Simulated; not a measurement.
BeB32As32: geometry relaxation (part 1 of 2)

BeB32As32 (defect cell, 65 atoms in the cell), computed with DFT, PBEsol, PAW, plane waves.

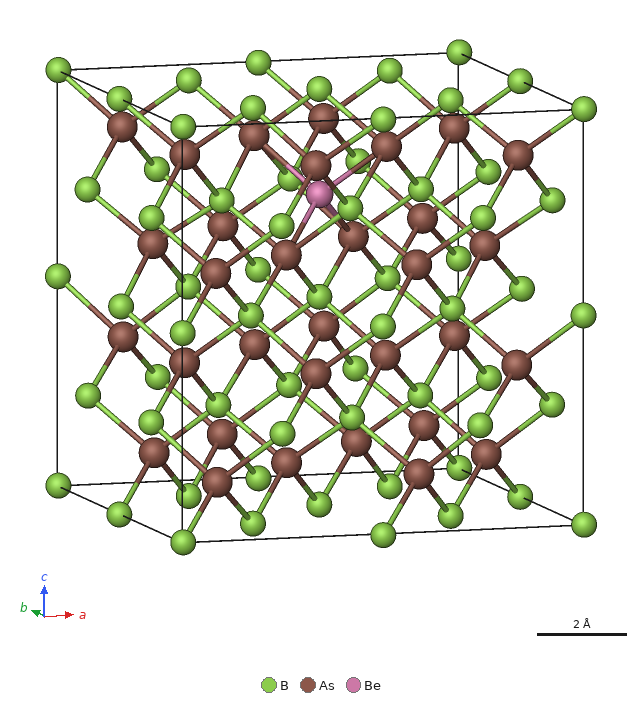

The input geometry (ball-and-stick view of the cell of the calculation, seen slightly off an axis).

### The input
```yaml
crystal:
  lattice:
    - [9.535764, 0.000000, 0.000000]
    - [0.000000, 9.535764, 0.000000]
    - [0.000000, 0.000000, 9.535764]
  atoms:
    - { symbol: B, position: [0.002617, 0.000144, 0.000614] }
    - { symbol: B, position: [0.001836, 0.001926, 0.503931] }
    - { symbol: B, position: [0.999181, 0.501117, 0.999446] }
    - { symbol: B, position: [0.003535, 0.500932, 0.499801] }
    - { symbol: B, position: [0.500738, 0.996990, 0.997333] }
    - { symbol: B, position: [0.500760, 0.000099, 0.498856] }
    - { symbol: B, position: [0.498069, 0.501257, 0.001997] }
    - { symbol: B, position: [0.497128, 0.497735, 0.502524] }
    - { symbol: B, position: [0.254284, 0.249471, 0.000940] }
    - { symbol: B, position: [0.248486, 0.247901, 0.502104] }
    - { symbol: B, position: [0.249311, 0.748010, 0.999559] }
    - { symbol: B, position: [0.249469, 0.752943, 0.502584] }
    - { symbol: B, position: [0.747645, 0.250282, 0.998663] }
    - { symbol: B, position: [0.751578, 0.249276, 0.497309] }
    - { symbol: B, position: [0.751777, 0.751521, 0.000983] }
    - { symbol: B, position: [0.746586, 0.751989, 0.501860] }
    - { symbol: B, position: [0.250541, 0.000827, 0.251290] }
    - { symbol: B, position: [0.247940, 0.999268, 0.751423] }
    - { symbol: B, position: [0.246190, 0.501442, 0.252333] }
    - { symbol: B, position: [0.253585, 0.497426, 0.744678] }
    - { symbol: B, position: [0.744879, 0.004744, 0.250162] }
    - { symbol: B, position: [0.750685, 0.000435, 0.749306] }
    - { symbol: B, position: [0.748963, 0.498103, 0.254498] }
    - { symbol: B, position: [0.750803, 0.498077, 0.750553] }
    - { symbol: B, position: [0.000246, 0.248956, 0.255509] }
    - { symbol: B, position: [0.999969, 0.245049, 0.747803] }
    - { symbol: B, position: [0.999886, 0.753110, 0.250823] }
    - { symbol: B, position: [0.997049, 0.749052, 0.747494] }
    - { symbol: B, position: [0.500355, 0.245509, 0.246298] }
    - { symbol: B, position: [0.498329, 0.253700, 0.748737] }
    - { symbol: B, position: [0.500486, 0.751589, 0.255375] }
    - { symbol: B, position: [0.503405, 0.750036, 0.752268] }
    - { symbol: As, position: [0.125991, 0.124230, 0.123092] }
    - { symbol: As, position: [0.122777, 0.124826, 0.625578] }
    - { symbol: As, position: [0.123960, 0.623065, 0.125916] }
    - { symbol: As, position: [0.122543, 0.628834, 0.628368] }
    - { symbol: As, position: [0.628079, 0.120484, 0.122071] }
    - { symbol: As, position: [0.623631, 0.123647, 0.625436] }
    - { symbol: As, position: [0.628823, 0.624230, 0.131557] }
    - { symbol: As, position: [0.622875, 0.629183, 0.624166] }
    - { symbol: As, position: [0.377069, 0.374763, 0.125301] }
    - { symbol: As, position: [0.375921, 0.373056, 0.625071] }
    - { symbol: As, position: [0.372361, 0.875667, 0.125450] }
    - { symbol: As, position: [0.373600, 0.873669, 0.627181] }
    - { symbol: As, position: [0.875507, 0.375824, 0.123904] }
    - { symbol: As, position: [0.873064, 0.379687, 0.626046] }
    - { symbol: As, position: [0.875478, 0.874753, 0.125085] }
    - { symbol: As, position: [0.870895, 0.871753, 0.624276] }
    - { symbol: As, position: [0.372938, 0.125995, 0.373562] }
    - { symbol: As, position: [0.372854, 0.125928, 0.874175] }
    - { symbol: As, position: [0.375344, 0.625045, 0.375232] }
    - { symbol: As, position: [0.374769, 0.627962, 0.877514] }
    - { symbol: As, position: [0.872818, 0.123256, 0.373310] }
    - { symbol: As, position: [0.876469, 0.123434, 0.878041] }
    - { symbol: As, position: [0.874161, 0.626297, 0.375671] }
    - { symbol: As, position: [0.872956, 0.624399, 0.875006] }
    - { symbol: As, position: [0.123423, 0.377677, 0.376147] }
    - { symbol: As, position: [0.123972, 0.377204, 0.877014] }
    - { symbol: As, position: [0.125345, 0.876439, 0.370068] }
    - { symbol: As, position: [0.122364, 0.873500, 0.875750] }
    - { symbol: As, position: [0.624408, 0.377212, 0.373034] }
    - { symbol: As, position: [0.626126, 0.373944, 0.875673] }
    - { symbol: As, position: [0.626670, 0.877043, 0.374645] }
    - { symbol: As, position: [0.625387, 0.875935, 0.874448] }
    - { symbol: Be, position: [0.498661, 0.501251, 0.748328] }
  symmetry: { detect: false }
kpoints:
  mp_grid: { grid: [1, 1, 1], shift: [0.25, 0.25, 0.25] }
hamiltonian:
  xc: pbesol
scf:
  occupations: { method: fermi_dirac, width: 0.01 }
relax:
  f_tol: 0.03
  max_steps: 80
  escape_saddle: false
  adjacent_minimum: "off"
output:
  forces: true
  eigenvalues: true
  populations: true
  write_density: true
  write_potential: true
  elf: true
  volumetric_format: npy
```

Run on 8 threads of AMD EPYC, 16 GiB of memory available, shared host.

Launch command:
```bash
dft run in.yaml --threads 8 --pin off --max-ram 15200MiB --runs-dir r --events-out ev --progress --plain
```

### Log
```
Pseudopotentials: kind: paw
Functional definition: PBEsol
  exchange = pbesol_x
  correlation = pbesol_c
Crystal: 65 atoms, lattice volume = 867.095 Å³
Basis set: ecut = 420 eV, 16879 PW (Γ), exchange–correlation on 128×128×128 points (8 copies of the dense FFT grid, shifted against one another)
Bands: 354, of which v1, the nominal top of the filled ones, is band 289 counted from 1 (288 counted from 0)
Symmetry: 1 space group operations
k-points: 1
Non-local potential: B, projectors of the file, l = 0: 2, l = 1: 2, l = 2: 1
Non-local potential: As, projectors of the file, l = 0: 2, l = 1: 2, l = 2: 3, l = 3: 1
Non-local potential: Be, projectors of the file, l = 0: 2, l = 1: 2, l = 2: 1
PAW form: soft (Blöchl's): semilocal exchange-correlation on the pseudo side does not see the compensation charge
PAW frozen core: B, regenerated for the run's functional, and the local potential with it (the file was generated under x = pbe(κ = 0.804, μ = 0.2195149727645171), c = pbe(β = 0.06672455060314922))
PAW frozen core: As, regenerated for the run's functional, and the local potential with it (the file was generated under x = pbe(κ = 0.804, μ = 0.2195149727645171), c = pbe(β = 0.06672455060314922))
PAW frozen core: Be, regenerated for the run's functional, and the local potential with it (the file was generated under x = pbe(κ = 0.804, μ = 0.2195149727645171), c = pbe(β = 0.06672455060314922))
PAW one-centre angular grid: B, 110 points (default); XC on 64 Gauss nodes
PAW one-centre angular grid: As, 590 points (default); XC on 64 Gauss nodes
PAW one-centre angular grid: Be, 110 points (default); XC on 64 Gauss nodes
Initial density: superposition of atomic densities (neutral atoms: chi_scale 0, normalization atom), corrected by the library's trained network
Initial wavefunctions: pseudopotential atomic-orbital guess
Functional: x = pbesol(κ = 0.804, μ = 0.12345679012345678), c = pbesol(β = 0.046)
SCF iter   1: F=—  HF=-158988.346168 eV  |F-HF|=—  |Δ(HF+E_count)|=         —  Δρ=6.56e-3  dr2=6.20e-1  ethr=1.77e-3  ⟨swp⟩=10.0  Hψ=1256  notcnv=0  defer=41
preconditioner: auto → Resta (q_TF=auto, 2.550 Å⁻¹)  ε∞=4.8  [insulator: Δε(μ)=0.305 eV  Ē_g=10.458 eV  σ=0.010 eV  W_gap=1.00  n_scr=250 (ndim 8)  ℏωp=20.3 eV  f_vac=0.000  D(μ)=0.00/eV (n_scr^D=0)  ε∞_Penn≈4.8]
SCF iter   2: F=—  HF=-158988.184787 eV  |F-HF|=—  |Δ(HF+E_count)|=   1.61e-1  Δρ=3.15e-3  dr2=1.29e-1  ethr=1.07e-4  ⟨swp⟩=3.0  Hψ=416  notcnv=0  defer=59
SCF iter   3: F=—  HF=-158988.153187 eV  |F-HF|=—  |Δ(HF+E_count)|=   3.16e-2  Δρ=7.69e-4  dr2=7.24e-3  ethr=2.23e-5  ⟨swp⟩=3.0  Hψ=591  notcnv=0  defer=59
SCF iter   4: F=—  HF=-158988.153664 eV  |F-HF|=—  |Δ(HF+E_count)|=   4.77e-4  Δρ=3.11e-4  dr2=1.34e-3  ethr=1.25e-6  ⟨swp⟩=2.0  Hψ=649  notcnv=0  defer=59
SCF iter   5: F=—  HF=-158988.153336 eV  |F-HF|=—  |Δ(HF+E_count)|=   3.28e-4  Δρ=1.05e-4  dr2=1.23e-4  ethr=2.32e-7  ⟨swp⟩=2.0  Hψ=584  notcnv=0  defer=59
SCF iter   6: F=-158988.153368 eV  HF=-158988.153366 eV  |F-HF|=1.67e-6  |Δ(HF+E_count)|=   3.02e-5  Δρ=3.84e-5  dr2=1.21e-5  ethr=3.89e-9  ⟨swp⟩=14.0  Hψ=2810  notcnv=0
SCF 1 converged in 6 iterations: F = -158988.153368 eV  dr2 = 1.21e-5
  greatest PAW one-centre occupation: 0.999 electrons in one spin orbital (limit 2), on the As atom at site 39 (counted from 0), in its partial waves of l = 2
relax step   1: F+E_penalty+E_count = -158988.15336795 eV  Δ(F+E_penalty+E_count) = +0.000e0 eV  max|allowed force component| = 1.663e0 eV/Å  Δτ_max = 0.0000 Å  (6 SCF iters, dr2 threshold 2.25e-5 eV, accepted)
Initial density: handed on by an earlier stage of this run
Initial wavefunctions: those handed on with the density
iter 1 solved again at ethr=6.10e-5 eV; its pass at ethr=3.10e-3 eV (dr2=3.53e-1 eV) is discarded
SCF iter   1: F=—  HF=-158989.395780 eV  |F-HF|=—  |Δ(HF+E_count)|=         —  Δρ=5.88e-3  dr2=3.44e-1  ethr=6.10e-5  ⟨swp⟩=2.0  Hψ=1100  notcnv=0  defer=59
preconditioner: auto → Resta (q_TF=auto, 2.550 Å⁻¹)  ε∞=4.7  [insulator: Δε(μ)=0.212 eV  Ē_g=10.464 eV  σ=0.010 eV  W_gap=1.00  n_scr=250 (ndim 8)  ℏωp=20.3 eV  f_vac=0.000  D(μ)=0.01/eV (n_scr^D=0)  ε∞_Penn≈4.7]
SCF iter   2: F=—  HF=-158989.324642 eV  |F-HF|=—  |Δ(HF+E_count)|=   7.11e-2  Δρ=3.08e-3  dr2=7.44e-2  ethr=5.95e-5  ⟨swp⟩=3.0  Hψ=380  notcnv=0  defer=59
SCF iter   3: F=—  HF=-158989.305378 eV  |F-HF|=—  |Δ(HF+E_count)|=   1.93e-2  Δρ=6.13e-4  dr2=4.30e-3  ethr=1.29e-5  ⟨swp⟩=3.0  Hψ=653  notcnv=0  defer=59
SCF iter   4: F=—  HF=-158989.304619 eV  |F-HF|=—  |Δ(HF+E_count)|=   7.59e-4  Δρ=1.62e-4  dr2=2.74e-4  ethr=7.44e-7  ⟨swp⟩=2.0  Hψ=590  notcnv=0  defer=59
SCF iter   5: F=-158989.304593 eV  HF=-158989.304611 eV  |F-HF|=1.79e-5  |Δ(HF+E_count)|=   7.61e-6  Δρ=5.41e-5  dr2=3.11e-5  ethr=1.73e-8  ⟨swp⟩=14.0  Hψ=2951  notcnv=0
SCF 2 converged in 5 iterations: F = -158989.304593 eV  dr2 = 3.11e-5
  greatest PAW one-centre occupation: 0.999 electrons in one spin orbital (limit 2), on the As atom at site 51 (counted from 0), in its partial waves of l = 2
relax step   2: F+E_penalty+E_count = -158989.30459314 eV  Δ(F+E_penalty+E_count) = -1.151e0 eV  max|allowed force component| = 5.627e-1 eV/Å  Δτ_max = 0.1154 Å  (5 SCF iters, dr2 threshold 1.00e-4 eV, accepted)
SCF iter   1: F=—  HF=-158989.434671 eV  |F-HF|=—  |Δ(HF+E_count)|=         —  Δρ=2.97e-3  dr2=8.74e-2  ethr=1.66e-4  ⟨swp⟩=6.0  Hψ=1059  notcnv=0  defer=56
preconditioner: auto → Resta (q_TF=auto, 2.550 Å⁻¹)  ε∞=4.7  [insulator: Δε(μ)=0.243 eV  Ē_g=10.462 eV  σ=0.010 eV  W_gap=1.00  n_scr=250 (ndim 8)  ℏωp=20.3 eV  f_vac=0.000  D(μ)=0.00/eV (n_scr^D=0)  ε∞_Penn≈4.7]
SCF iter   2: F=—  HF=-158989.416229 eV  |F-HF|=—  |Δ(HF+E_count)|=   1.84e-2  Δρ=1.55e-3  dr2=1.82e-2  ethr=1.51e-5  ⟨swp⟩=2.0  Hψ=415  notcnv=0  defer=59
SCF iter   3: F=—  HF=-158989.411785 eV  |F-HF|=—  |Δ(HF+E_count)|=   4.44e-3  Δρ=3.03e-4  dr2=1.25e-3  ethr=3.15e-6  ⟨swp⟩=2.0  Hψ=590  notcnv=0  defer=59
SCF iter   4: F=—  HF=-158989.411539 eV  |F-HF|=—  |Δ(HF+E_count)|=   2.47e-4  Δρ=6.92e-5  dr2=4.55e-5  ethr=2.16e-7  ⟨swp⟩=2.0  Hψ=584  notcnv=0  defer=59
relax step   3: F+E_penalty+E_count = -158989.41153391 eV  Δ(F+E_penalty+E_count) = -1.069e-1 eV  max|allowed force component| = 5.683e-1 eV/Å  Δτ_max = 0.1335 Å  (5 SCF iters, dr2 threshold 1.98e-5 eV, accepted)
preconditioner: auto → Resta (q_TF=auto, 2.550 Å⁻¹)  ε∞=4.7  [insulator: Δε(μ)=0.219 eV  Ē_g=10.464 eV  σ=0.010 eV  W_gap=1.00  n_scr=250 (ndim 8)  ℏωp=20.3 eV  f_vac=0.000  D(μ)=0.01/eV (n_scr^D=0)  ε∞_Penn≈4.7]
relax step   4: F+E_penalty+E_count = -158989.47459990 eV  Δ(F+E_penalty+E_count) = -6.307e-2 eV  max|allowed force component| = 8.936e-2 eV/Å  Δτ_max = 0.0570 Å  (4 SCF iters, dr2 threshold 3.70e-5 eV, accepted)
preconditioner: auto → Resta (q_TF=auto, 2.550 Å⁻¹)  ε∞=4.7  [insulator: Δε(μ)=0.227 eV  Ē_g=10.461 eV  σ=0.010 eV  W_gap=1.00  n_scr=250 (ndim 8)  ℏωp=20.3 eV  f_vac=0.000  D(μ)=0.00/eV (n_scr^D=0)  ε∞_Penn≈4.7]
relax step   5: F+E_penalty+E_count = -158989.48137327 eV  Δ(F+E_penalty+E_count) = -6.773e-3 eV  max|allowed force component| = 6.051e-2 eV/Å  Δτ_max = 0.0293 Å  (6 SCF iters, accepted)
preconditioner: auto → Resta (q_TF=auto, 2.550 Å⁻¹)  ε∞=4.7  [insulator: Δε(μ)=0.238 eV  Ē_g=10.462 eV  σ=0.010 eV  W_gap=1.00  n_scr=250 (ndim 8)  ℏωp=20.3 eV  f_vac=0.000  D(μ)=0.00/eV (n_scr^D=0)  ε∞_Penn≈4.7]
relax step   6: F+E_penalty+E_count = -158989.48851895 eV  Δ(F+E_penalty+E_count) = -7.146e-3 eV  max|allowed force component| = 1.196e-1 eV/Å  Δτ_max = 0.0562 Å  (6 SCF iters, accepted)
preconditioner: auto → Resta (q_TF=auto, 2.550 Å⁻¹)  ε∞=4.7  [insulator: Δε(μ)=0.251 eV  Ē_g=10.461 eV  σ=0.010 eV  W_gap=1.00  n_scr=250 (ndim 8)  ℏωp=20.3 eV  f_vac=0.000  D(μ)=0.00/eV (n_scr^D=0)  ε∞_Penn≈4.7]
relax step   7: F+E_penalty+E_count = -158989.49770850 eV  Δ(F+E_penalty+E_count) = -9.190e-3 eV  max|allowed force component| = 1.144e-1 eV/Å  Δτ_max = 0.1094 Å  (5 SCF iters, dr2 threshold 6.56e-6 eV, accepted)
preconditioner: auto → Resta (q_TF=auto, 2.550 Å⁻¹)  ε∞=4.7  [insulator: Δε(μ)=0.257 eV  Ē_g=10.460 eV  σ=0.010 eV  W_gap=1.00  n_scr=250 (ndim 8)  ℏωp=20.3 eV  f_vac=0.000  D(μ)=0.00/eV (n_scr^D=0)  ε∞_Penn≈4.7]
relax step   8: F+E_penalty+E_count = -158989.50225622 eV  Δ(F+E_penalty+E_count) = -4.548e-3 eV  max|allowed force component| = 1.051e-1 eV/Å  Δτ_max = 0.0884 Å  (4 SCF iters, dr2 threshold 1.20e-5 eV, accepted)
preconditioner: auto → Resta (q_TF=auto, 2.550 Å⁻¹)  ε∞=4.7  [insulator: Δε(μ)=0.245 eV  Ē_g=10.461 eV  σ=0.010 eV  W_gap=1.00  n_scr=250 (ndim 8)  ℏωp=20.3 eV  f_vac=0.000  D(μ)=0.00/eV (n_scr^D=0)  ε∞_Penn≈4.7]
relax step   9: F+E_penalty+E_count = -158989.48530241 eV  Δ(F+E_penalty+E_count) = +1.695e-2 eV  max|allowed force component| = 3.056e-1 eV/Å  Δτ_max = 0.1534 Å  (5 SCF iters, dr2 threshold 9.32e-6 eV, rejected (line search))
preconditioner: auto → Resta (q_TF=auto, 2.550 Å⁻¹)  ε∞=4.8  [insulator: Δε(μ)=0.258 eV  Ē_g=10.459 eV  σ=0.010 eV  W_gap=1.00  n_scr=250 (ndim 8)  ℏωp=20.3 eV  f_vac=0.000  D(μ)=0.00/eV (n_scr^D=0)  ε∞_Penn≈4.8]
SCF iter   5: F=—  HF=-158989.506222 eV  |F-HF|=—  |Δ(HF+E_count)|=   9.66e-4  Δρ=1.09e-5  dr2=1.42e-6  ethr=1.75e-9  ⟨swp⟩=2.0  Hψ=584  notcnv=0  defer=59
SCF iter   6: F=—  HF=-158989.506221 eV  |F-HF|=—  |Δ(HF+E_count)|=   9.74e-8  Δρ=3.42e-6  dr2=1.55e-7  ethr=2.46e-10  ⟨swp⟩=2.0  Hψ=584  notcnv=0  defer=59
SCF iter   7: F=-158989.506221 eV  HF=-158989.506221 eV  |F-HF|=8.15e-9  |Δ(HF+E_count)|=   1.66e-8  Δρ=1.05e-6  dr2=1.70e-8  ethr=1.73e-11  ⟨swp⟩=13.0  Hψ=2294  notcnv=0
SCF 10 converged in 7 iterations: F = -158989.506221 eV  dr2 = 1.70e-8
relax step  10: F+E_penalty+E_count = -158989.50622146 eV  Δ(F+E_penalty+E_count) = -3.965e-3 eV  max|allowed force component| = 5.158e-2 eV/Å  Δτ_max = 0.0740 Å  (7 SCF iters, accepted)
SCF iter   1: F=—  HF=-158989.507358 eV  |F-HF|=—  |Δ(HF+E_count)|=         —  Δρ=7.40e-4  dr2=4.96e-3  ethr=1.08e-5  ⟨swp⟩=6.0  Hψ=863  notcnv=0  defer=59
preconditioner: auto → Resta (q_TF=auto, 2.550 Å⁻¹)  ε∞=4.7  [insulator: Δε(μ)=0.266 eV  Ē_g=10.460 eV  σ=0.010 eV  W_gap=1.00  n_scr=250 (ndim 8)  ℏωp=20.3 eV  f_vac=0.000  D(μ)=0.00/eV (n_scr^D=0)  ε∞_Penn≈4.7]
SCF iter   2: F=—  HF=-158989.506316 eV  |F-HF|=—  |Δ(HF+E_count)|=   1.04e-3  Δρ=4.00e-4  dr2=1.25e-3  ethr=8.58e-7  ⟨swp⟩=2.0  Hψ=415  notcnv=0  defer=59
SCF iter   3: F=—  HF=-158989.505976 eV  |F-HF|=—  |Δ(HF+E_count)|=   3.40e-4  Δρ=5.81e-5  dr2=4.85e-5  ethr=2.17e-7  ⟨swp⟩=2.0  Hψ=578  notcnv=0  defer=59
SCF iter   4: F=—  HF=-158989.506853 eV  |F-HF|=—  |Δ(HF+E_count)|=   8.77e-4  Δρ=1.85e-5  dr2=3.41e-6  ethr=8.40e-9  ⟨swp⟩=2.0  Hψ=569  notcnv=0  defer=59
SCF iter   5: F=—  HF=-158989.506853 eV  |F-HF|=—  |Δ(HF+E_count)|=   9.20e-8  Δρ=5.35e-6  dr2=3.53e-7  ethr=5.89e-10  ⟨swp⟩=2.0  Hψ=584  notcnv=0  defer=59
SCF iter   6: F=-158989.506853 eV  HF=-158989.506853 eV  |F-HF|=9.90e-9  |Δ(HF+E_count)|=   8.14e-8  Δρ=1.74e-6  dr2=3.51e-8  ethr=1.73e-11  ⟨swp⟩=14.0  Hψ=3072  notcnv=0
SCF 11 converged in 6 iterations: F = -158989.506853 eV  dr2 = 3.51e-8
relax step  11: F+E_penalty+E_count = -158989.50685285 eV  Δ(F+E_penalty+E_count) = -6.314e-4 eV  max|allowed force component| = 4.019e-2 eV/Å  Δτ_max = 0.0522 Å  (6 SCF iters, accepted)
SCF iter   1: F=—  HF=-158989.506675 eV  |F-HF|=—  |Δ(HF+E_count)|=         —  Δρ=1.78e-4  dr2=4.73e-4  ethr=2.72e-7  ⟨swp⟩=3.0  Hψ=772  notcnv=0  defer=59
preconditioner: auto → Resta (q_TF=auto, 2.550 Å⁻¹)  ε∞=4.8  [insulator: Δε(μ)=0.267 eV  Ē_g=10.459 eV  σ=0.010 eV  W_gap=1.00  n_scr=250 (ndim 8)  ℏωp=20.3 eV  f_vac=0.000  D(μ)=0.00/eV (n_scr^D=0)  ε∞_Penn≈4.8]
SCF iter   2: F=—  HF=-158989.506574 eV  |F-HF|=—  |Δ(HF+E_count)|=   1.01e-4  Δρ=8.76e-5  dr2=7.97e-5  ethr=8.19e-8  ⟨swp⟩=2.0  Hψ=409  notcnv=0  defer=59
SCF iter   3: F=—  HF=-158989.507407 eV  |F-HF|=—  |Δ(HF+E_count)|=   8.33e-4  Δρ=2.02e-5  dr2=4.82e-6  ethr=1.38e-8  ⟨swp⟩=2.0  Hψ=423  notcnv=0  defer=59
SCF iter   4: F=—  HF=-158989.507406 eV  |F-HF|=—  |Δ(HF+E_count)|=   9.95e-7  Δρ=5.42e-6  dr2=3.35e-7  ethr=8.33e-10  ⟨swp⟩=2.0  Hψ=584  notcnv=0  defer=59
SCF iter   5: F=-158989.507406 eV  HF=-158989.507406 eV  |F-HF|=2.67e-8  |Δ(HF+E_count)|=   3.24e-8  Δρ=1.87e-6  dr2=4.76e-8  ethr=1.73e-11  ⟨swp⟩=14.0  Hψ=2885  notcnv=0
SCF 12 converged in 5 iterations: F = -158989.507406 eV  dr2 = 4.76e-8
relax step  12: F+E_penalty+E_count = -158989.50740573 eV  Δ(F+E_penalty+E_count) = -5.529e-4 eV  max|allowed force component| = 1.339e-2 eV/Å  Δτ_max = 0.0072 Å  (5 SCF iters, accepted)
```

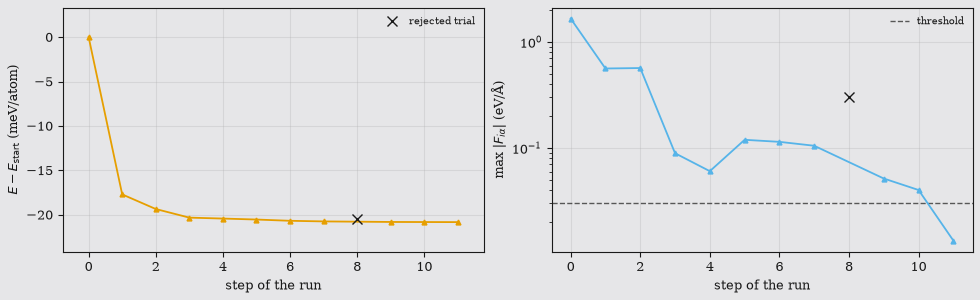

Progress of the relaxation, step by step (the first geometry is step 0 here and step 1 in the log).
